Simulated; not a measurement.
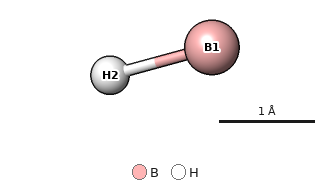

*The starting structure (ball-and-stick view, seen at a tilt; atoms are numbered from 1 in the order of the input).*

Bond lengths as drawn: B–H 1.23 Å.

**Geometry relaxation, with input and output: BH**

BH (borane(1)), SMILES [BH], computed with wB97M-V/def2-TZVPD, RKS.

Figures and captions count atoms from 1; the log counts them from 0 in places.

### Input
```yaml
basis:
  gaussian:
    orbitals: def2-TZVPD
crystal:
  periodic: [false, false, false]
  atoms:
    - {symbol: B, position_ang: [0.000000, 0.000000, 0.000000]}
    - {symbol: H, position_ang: [0.000000, 0.000000, 1.232400]}
hamiltonian:
  xc: {name: wB97M-V}
relax:
  f_tol: 0.002
output:
  orbitals: {seedname: orbitals}
```

Command:
```bash
dft run in.yaml --threads 1 --pin off --max-ram 3480MiB --events-out events.jsonl --progress --plain --runs-dir runs
```

### Output
```
The last accepted step is kept in runs//last_step.txt (removed where the run ends without a failure and the disk answers)
Functional definition: wB97M-V
  name "wB97M-V"
  parameter omega = 0.3/bohr
  parameter cx = 0.15
  parameter cx01 = 1.007
  parameter cx10 = 0.259
  parameter css00 = 0.443
  parameter css04 = -1.437
  parameter css10 = -4.535
  parameter css20 = -3.390
  parameter css43 = 4.278
  parameter cos00 = 1.000
  parameter cos10 = 1.358
  parameter cos20 = 2.924
  parameter cos21 = -8.812
  parameter cos60 = -1.390
  parameter cos61 = 9.142
  parameter b = 6.0
  parameter c = 0.01
  gx(w, u) = 1 - cx + cx01*u + cx10*w
  gss(w, u) = css00 + css04*u^4 + css10*w + css20*w^2 + css43*w^4*u^3
  gos(w, u) = cos00 + cos10*w + (cos20 + cos21*u)*w^2 + (cos60 + cos61*u)*w^6
  exchange = spin_sum(e_x_unif_sr(omega)*gx(b97_w, b97_u_x)) + cx*exact_x_sr(omega) + exact_x_lr(omega)
  correlation = spin_sum(e_c_pw_mod_same_spin*gss(b97_w, b97_u_same))
      + integral(e_c_pw_mod_opposite_spin*gos(b97_w_opposite, b97_u_opposite)) + vv10(b, c)
216 factors; their error is unknown
106 factors; integrals over basis functions are off by at most 3.2e-5 eV
mean field evaluation 1: about -687.7350 eV, gradient 6.1e0 eV
mean field evaluation 2: about -687.8890 eV, gradient 1.1e0 eV
mean field evaluation 4: about -687.9004 eV, gradient 7.4e-2 eV
mean field evaluation 8: about -687.8954 eV, gradient 9.3e-4 eV
mean field -687.89539383 eV, -25.2796894509 hartree, gradient 8.9e-5 eV, S^2 0.000000; 0 other end points of the search recorded, 0 dependent functions left out
the calculation of the forces begins
reference -687.89542937 eV, -25.2796907569 hartree; 3, 3 occupied and 43, 43 virtual orbitals, 216 factors
relax step   1: F+E_penalty+E_count = -687.89539383 eV  Δ(F+E_penalty+E_count) = +0.000e0 eV  max|allowed force component| = 2.097e-2 eV/Å  Δτ_max = 0.0000 Å  (24 SCF iters, accepted)
these checks for a lower state are left out or cut short: starts, cluster_reference, orbital_swaps, neighbouring_geometries, increment
216 factors; their error is unknown
106 factors; integrals over basis functions are off by at most 3.2e-5 eV
mean field evaluation 16: about -687.8954 eV, gradient 6.6e-6 eV
mean field -687.89540400 eV, -25.2796898247 hartree, gradient 7.6e-5 eV, S^2 0.000000; 0 other end points of the search recorded, 0 dependent functions left out
the calculation of the forces begins
reference -687.89543953 eV, -25.2796911306 hartree; 3, 3 occupied and 43, 43 virtual orbitals, 216 factors
relax step   2: F+E_penalty+E_count = -687.89540400 eV  Δ(F+E_penalty+E_count) = -1.017e-5 eV  max|allowed force component| = 7.498e-3 eV/Å  Δτ_max = 0.0004 Å  (19 SCF iters, accepted)
these checks for a lower state are left out or cut short: starts, cluster_reference, orbital_swaps, neighbouring_geometries, increment
216 factors; their error is unknown
106 factors; integrals over basis functions are off by at most 3.2e-5 eV
mean field -687.89540548 eV, -25.2796898792 hartree, gradient 4.6e-5 eV, S^2 0.000000; 0 other end points of the search recorded, 0 dependent functions left out
the calculation of the forces begins
reference -687.89544102 eV, -25.2796911851 hartree; 3, 3 occupied and 43, 43 virtual orbitals, 216 factors
relax step   3: F+E_penalty+E_count = -687.89540548 eV  Δ(F+E_penalty+E_count) = -1.484e-6 eV  max|allowed force component| = 1.848e-5 eV/Å  Δτ_max = 0.0002 Å  (19 SCF iters, accepted)
216 factors; their error is unknown
106 factors; integrals over basis functions are off by at most 3.2e-5 eV
mean field evaluation 32: about -687.8954 eV, gradient 4.1e-3 eV
```

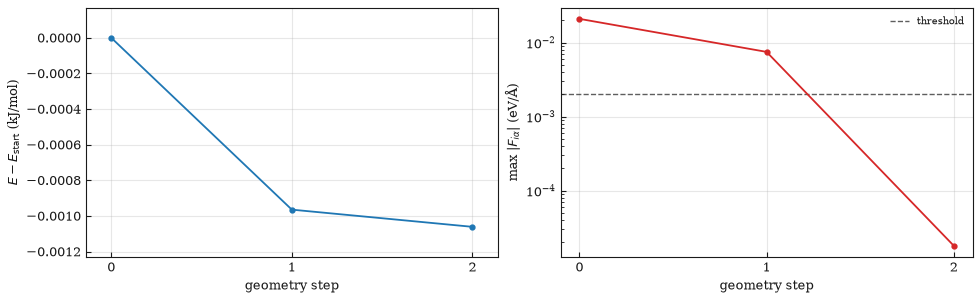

*Progress of the relaxation, step by step (the first geometry is step 0 here and step 1 in the log).*

Over 2 geometry steps the energy falls by next to nothing (0.0 kJ/mol). The largest force component goes from 0.021 to under 0.0001 eV/Å. No atom moves by more than 0.005 Å after the best rigid fit.

```
mean field -687.89540548 eV, -25.2796898792 hartree, gradient 4.6e-5 eV, S^2 0.000000; 1 other end points of the search recorded, 0 dependent functions left out
the calculation of the forces begins
reference -687.89544102 eV, -25.2796911851 hartree; 3, 3 occupied and 43, 43 virtual orbitals, 216 factors
Total energy: -687.89544102 eV, -25.2796911851 hartree
Atom 0 at    -0.000000    -0.000000     0.000556 Å, force     0.000000    -0.000000    -0.000018 eV/Å
Atom 1 at     0.000000     0.000000     1.231844 Å, force    -0.000000    -0.000000     0.000018 eV/Å
Dipole moment:     0.000000    -0.000000     0.316823 e Å
```

### Trajectory as extended XYZ (Å, eV, eV/Å), 3 frames, from step=1 to step=3
```
2
Properties=species:S:1:pos:R:3:forces:R:3 step=1 energy=-687.89539
B     0.0000    0.0000    0.0000    0.0000   0.0000   0.0210
H     0.0000    0.0000    1.2324    0.0000   0.0000  -0.0210
2
Properties=species:S:1:pos:R:3:forces:R:3 step=2 energy=-687.89540
B     0.0000    0.0000    0.0004    0.0000   0.0000   0.0075
H     0.0000    0.0000    1.2320    0.0000   0.0000  -0.0075
2
Properties=species:S:1:pos:R:3:forces:R:3 step=3 energy=-687.89540
B     0.0000    0.0000    0.0006    0.0000   0.0000   0.0000
H     0.0000    0.0000    1.2318    0.0000   0.0000   0.0000
```

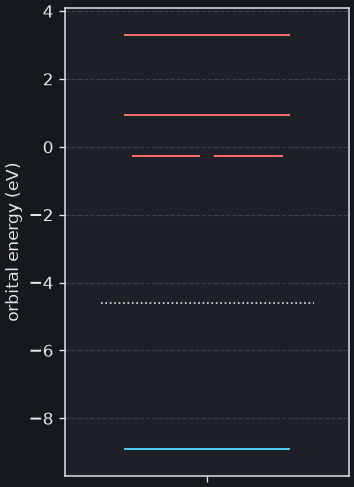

*Orbital energies near the frontier; the dotted line parts filled from empty levels, and levels within 0.02 eV of each other stand side by side.*

Highest filled −8.91 eV, lowest empty −0.27 eV, 8.64 eV apart.

### Key numbers

```tsv
quantity	value
outcome	converged
total energy	−25.279691 hartree
basis functions	46
largest force	0.000 eV/Å
SCF solution under orbital rotations	stable
HOMO	−8.91 eV
LUMO	−0.27 eV
dipole moment	1.52 D
hardware	1 thread of Intel Xeon (Sapphire Rapids), 64 GiB of memory available, shared host
wall time	2.2 s
peak memory	0.12 GiB
```
